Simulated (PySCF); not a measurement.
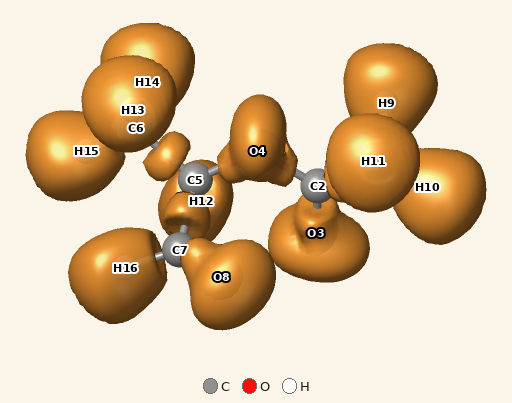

Figure 1: C5H8O3 (SMILES CC(=[O+])O[C@H](C)C=O) (charge +1, doublet). Isosurface of the ELF at 0.75 (orange), seen at a tilt. Only the valence region is drawn (cores and ρ < 0.01 e/Å³ removed).

Geometry: GFN2-xTB.

All numbers below come from PySCF, UKS B3LYP, pcH-1 on C H O, non-relativistic, mean-field spin-orbit, GIAO.

```xyz
16

C     2.6653   -0.0189    0.2787
C     1.3686   -0.4762   -0.2862
O     1.1571   -1.4947   -0.8780
O     0.3698    0.4351   -0.0725
C    -0.9199    0.0203   -0.3448
C    -1.8669    1.1886   -0.3662
C    -1.3935   -1.0587    0.7182
O    -0.6487   -1.5645    1.4674
H     2.9263    0.9238   -0.2069
H     3.4353   -0.7643    0.0989
H     2.5683    0.1750    1.3460
H    -0.9266   -0.6036   -1.2674
H    -1.8261    1.7548    0.5659
H    -1.5529    1.8794   -1.1522
H    -2.8888    0.8642   -0.5441
H    -2.4750   -1.2515    0.6318
```

### Identify the bonds, lone pairs and shells in this picture.

The surface consists of three regions between bonded C–C atoms (shared pairs), eight regions around hydrogen nuclei and three regions on O in which the atom's valence shell and bonds are merged. Profiles from the grid: C–O (1.17 Å): the ELF peaks at about 0.85 between the atoms; a multiple bond. C–C (1.49 Å): the ELF peaks at about 0.95 between the atoms (localised, covalent bonding).

Cost: the PySCF run behind this (16 atoms in its input) needed 91 s of wall time on one thread of Arm Neoverse V1, with a peak memory of 1 GiB. The host was shared with other jobs, which can slow a run.
